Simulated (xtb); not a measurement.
**Energy and gradient calculation, with input and output: MoO2F2 (charge +1)**

- system: MoO2F2, charge +1, multiplicity 2
- method: GFN0-xTB (xtb 6.7.1)

The geometry is that of the parent species in another charge or spin state. The geometry comes from this level: GFN2-xTB.

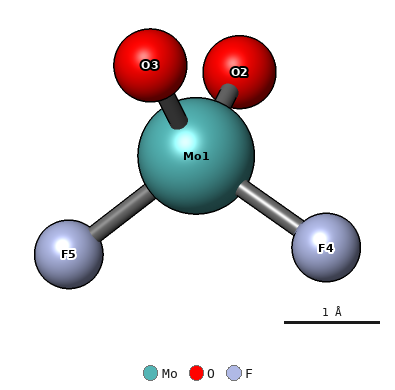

Fig. 1: The structure as given in the input (ball-and-stick view, seen at a tilt; atoms are numbered from 1 in the order of the input). Sticks mark near contacts.

### Input (in.coord)
```
$coord angs
     0.0273500    -0.0002400     0.0196700  Mo
     0.0065300    -0.0158900     1.6521000  O
     1.5528500     0.0090000    -0.5629700  O
    -0.7967700     1.4483700    -0.5402000  F
    -0.7899500    -1.4412300    -0.5686000  F
$end
```

### File .CHRG
```
1
```

### File .UHF
```
1
```

Run as:
```bash
xtb --gfn 0 --grad --json -- in.coord > out.txt
```

### What the program printed
```
* xtb version 6.7.1
   ID    Z sym.   atoms
    1   42 Mo     1
    2    8 O      2, 3
    3    9 F      4, 5

           -------------------------------------------------
          |                Calculation Setup                |
           -------------------------------------------------

          program call               : xtb --gfn 0 --grad --json -- in.coord
          coordinate file            : in.coord
          omp threads                :                     1

           -------------------------------------------------
          |                 G F N 0 - x T B                 |
           -------------------------------------------------

      * Hamiltonian:
        H0-scaling (s, p, d)           2.000000    2.486800    2.270000
        zeta-weighting                 1.000000
      * Dispersion:
        s8                             2.850000
        a1                             0.800000
        a2                             4.600000
        s9                             0.000000
      * Repulsion:
        kExp                           1.500000
        rExp                           1.000000
      * Coulomb:
        alpha                          0.000000
        third order                    atomic
        anisotropic                    false
      * Polar bond correction:
        rad-shift                      0.053700
        strength                      -0.012900
        en-exp                         3.484700
        en-scale                       0.509700

          ...................................................
          :                      SETUP                      :
          :.................................................:
          :  # basis functions                  26          :
          :  # atomic orbitals                  25          :
          :  # shells                           11          :
          :  # electrons                        31          :
          :  electronic temp.          300.0000000     K    :
          :  accuracy                    1.0000000          :
          :  -> integral cutoff          0.2500000E+02      :
          :  -> integral neglect         0.1000000E-07      :
          ...................................................
  Checking positiv definite overlap ...  done.

         #    Occupation            Energy/Eh            Energy/eV
      -------------------------------------------------------------
         1        2.0000           -0.8143454             -22.1595
       ...           ...                  ...                  ...
        10        2.0000           -0.4471759             -12.1683
        11        1.9998           -0.4454189             -12.1205
        12        1.9976           -0.4428270             -12.0499
        13        1.9926           -0.4417629             -12.0210
        14        1.9740           -0.4405445             -11.9878
        15        1.9597           -0.4401162             -11.9762
        16        1.0762           -0.4347335             -11.8297 (HOMO)
        17                         -0.2520449              -6.8585 (LUMO)
        18                         -0.2169649              -5.9039
        19                         -0.1861037              -5.0641
        20                         -0.1674971              -4.5578
        21                         -0.1413528              -3.8464
       ...                                ...                  ...
        25                          0.6753246              18.3765
      -------------------------------------------------------------
                  HL-Gap            0.1826886 Eh            4.9712 eV
             Fermi-level            0.0000000 Eh            0.0000 eV

 EHT (total)                   0 d,  0 h,  0 min,  0.001 sec
 EHT setup                      ...        0 min,  0.000 sec (  3.815%)
 Coordination number            ...        0 min,  0.000 sec (  1.871%)
 EEQ model density              ...        0 min,  0.000 sec (  1.572%)
 D4 Dispersion                  ...        0 min,  0.000 sec (  6.556%)
 Integral evaluation            ...        0 min,  0.000 sec ( 24.781%)
 Cholesky factorization         ...        0 min,  0.000 sec (  1.847%)
 Zeroth order Hamiltonian       ...        0 min,  0.000 sec ( 13.666%)
 Gradient calculation           ...        0 min,  0.000 sec ( 39.494%)

         :::::::::::::::::::::::::::::::::::::::::::::::::::::
         ::                     SUMMARY                     ::
         :::::::::::::::::::::::::::::::::::::::::::::::::::::
         :: total energy             -14.832657754242 Eh    ::
         :: gradient norm              0.045063524777 Eh/a0 ::
         :: HOMO-LUMO gap              4.971209076874 eV    ::
         ::.................................................::
         :: H0 energy                -16.314878995303 Eh    ::
         :: repulsion energy           0.076913018221 Eh    ::
         :: electrostat energy         1.406352748010 Eh    ::
         :: -> Gsolv                   0.000000000000 Eh    ::
         ::    -> Gsasa                0.000000000000 Eh    ::
         ::    -> Gshift               0.000000000000 Eh    ::
         :: dispersion energy         -0.001044525170 Eh    ::
         :: short-range corr.         -0.000000000000 Eh    ::
         :: add. restraining           0.000000000000 Eh    ::
         :: total charge               1.000000000000 e     ::
         :::::::::::::::::::::::::::::::::::::::::::::::::::::

           -------------------------------------------------
          |                Property Printout                |
           -------------------------------------------------

    * Orbital Energies and Occupations

         #    Occupation            Energy/Eh            Energy/eV
      -------------------------------------------------------------
         1        2.0000           -0.8143454             -22.1595
       ...           ...                  ...                  ...
         4        2.0000           -0.6675830             -18.1659
         5        2.0000           -0.4740152             -12.8986
         6        2.0000           -0.4698141             -12.7843
         7        2.0000           -0.4617059             -12.5637
         8        2.0000           -0.4570134             -12.4360
         9        2.0000           -0.4553374             -12.3904
        10        2.0000           -0.4471759             -12.1683
        11        1.9998           -0.4454189             -12.1205
        12        1.9976           -0.4428270             -12.0499
        13        1.9926           -0.4417629             -12.0210
        14        1.9740           -0.4405445             -11.9878
        15        1.9597           -0.4401162             -11.9762
        16        1.0762           -0.4347335             -11.8297 (HOMO)
        17                         -0.2520449              -6.8585 (LUMO)
        18                         -0.2169649              -5.9039
        19                         -0.1861037              -5.0641
        20                         -0.1674971              -4.5578
        21                         -0.1413528              -3.8464
        22                          0.2160971               5.8803
        23                          0.4440247              12.0825
        24                          0.5709685              15.5368
        25                          0.6753246              18.3765
      -------------------------------------------------------------
                  HL-Gap            0.1826886 Eh            4.9712 eV
             Fermi-level            0.0000000 Eh            0.0000 eV

     #   Z          covCN         q      C6AA      α(0)
     1  42 Mo       3.081     0.774   337.162    44.622
     2   8 O        0.804     0.125    13.504     4.930
     3   8 O        0.804     0.125    13.502     4.930
     4   9 F        0.736    -0.012     9.518     3.554
     5   9 F        0.736    -0.012     9.519     3.554

 Mol. C6AA /au·bohr⁶  :        951.851610
 Mol. C8AA /au·bohr⁸  :      62361.577000
 Mol. α(0) /au        :         61.591010

Wiberg/Mayer (AO) data.
largest (>0.10) Wiberg bond orders for each atom

 ---------------------------------------------------------------------------
     #   Z sym  total        # sym  WBO       # sym  WBO       # sym  WBO
 ---------------------------------------------------------------------------
     1  42 Mo   5.022 --     2 O    1.569     3 O    1.569     5 F    0.942
                             4 F    0.942
     2   8 O    1.906 --     1 Mo   1.569     3 O    0.234
     3   8 O    1.906 --     1 Mo   1.569     2 O    0.234
     4   9 F    1.061 --     1 Mo   0.942
     5   9 F    1.061 --     1 Mo   0.942
 ---------------------------------------------------------------------------

Topologies differ in total number of bonds
Writing topology from bond orders to xtbtopo.mol

 dipole moment from electron density (au)
     X       Y       Z
  -0.5502   0.0010  -0.3801  total (Debye):    1.700

           -------------------------------------------------
          | TOTAL ENERGY              -14.832657754242 Eh   |
          | GRADIENT NORM               0.045063524777 Eh/α |
          | HOMO-LUMO GAP               4.971209076874 eV   |
           -------------------------------------------------

------------------------------------------------------------------------
------------------------------------------------------------------------
 total:
 *  cpu-time:     0 d,  0 h,  0 min,  0.008 sec
 * ratio c/w:     1.000 speedup
 SCF:
 *  cpu-time:     0 d,  0 h,  0 min,  0.001 sec
 * ratio c/w:     1.000 speedup
```

### Standard error
```
normal termination of xtb
```

### Results in brief

```csv
quantity,value
outcome,converged
electrons treated,31
total energy,−14.832658 hartree
dispersion energy,−0.001045 hartree
basis functions,26
largest force,1.428 eV/Å
hardware,"1 thread of Intel Xeon (Sapphire Rapids), 64 GiB of memory available, shared host"
peak memory,0.07 GiB
```
